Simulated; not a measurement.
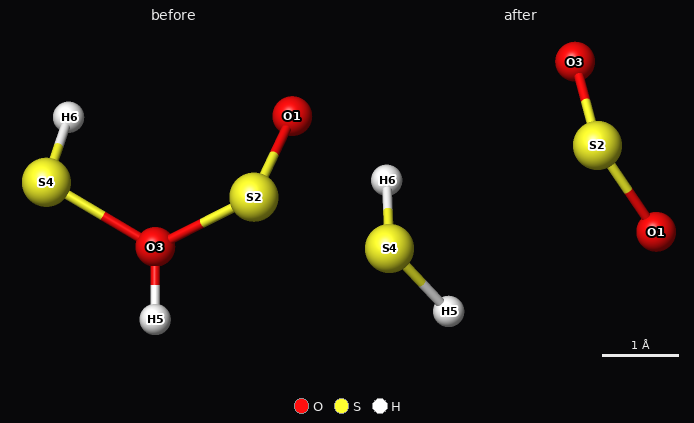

The structure of H2S2O2 before (left) and after (right) a relaxation, at one scale.

The picture is a ball-and-stick view, seen at a tilt.

Theory: RKS PBE-D4/def2-SVP.

Input file:
```yaml
crystal:
  periodic: [false, false, false]
  atoms:
    - {symbol: O, position_ang: [-0.066729, 0.677774, -1.357288]}
    - {symbol: S, position_ang: [1.207638, -0.003762, -0.603010]}
    - {symbol: O, position_ang: [0.491734, -0.922182, 0.552044]}
    - {symbol: S, position_ang: [-0.038145, -0.156260, 1.960427]}
    - {symbol: H, position_ang: [0.876519, -1.811595, 0.594288]}
    - {symbol: H, position_ang: [-1.174360, 0.354084, 1.448246]}
basis:
  gaussian: {orbitals: def2-SVP}
hamiltonian: {xc: pbe, dispersion: d4}
relax: {f_tol: 0.03, max_steps: 250}
```

Command:
```bash
dft run in.yaml --threads 2 --pin off --events-out ev --progress --plain --max-ram 4352MiB
```

Summarise the run.

After 80 accepted moves (98 points after the start) the energy has fallen by 4.055 eV. Largest force component: 5.8 eV/Å at the start, 0.029 eV/Å at the end. The line search rejected the trial steps at points 5, 22, 27, 29, 40, 43, 48, 53 and more of the run, counted from 0. The forces were under the threshold at step 33 (counted from 0), but the run went on from there. The largest move after the best rigid fit is that of O3, 2.67 Å. Largest moves by element: O 2.67 Å, H 0.95 Å, S 0.91 Å. Some distances before and after: O3–H5 0.970 → 3.734 Å, O3–S4 1.688 → 3.559 Å, S4–H5 2.333 → 1.362 Å, S2–S4 2.854 → 3.113 Å. New bonds form, among them: S4–H5 (2.33 → 1.36 Å). Bonds break, among them: O3–H5 (0.97 → 3.73 Å), O3–S4 (1.69 → 3.56 Å). Bond angles that change, for instance: O1–S2–O3 102.6° → 117.6°.

The run behind this (6 atoms in its input) took 2.4 min of wall time on 2 threads of Arm Neoverse N1. The host was shared, so the time is rough. The program was a development build.
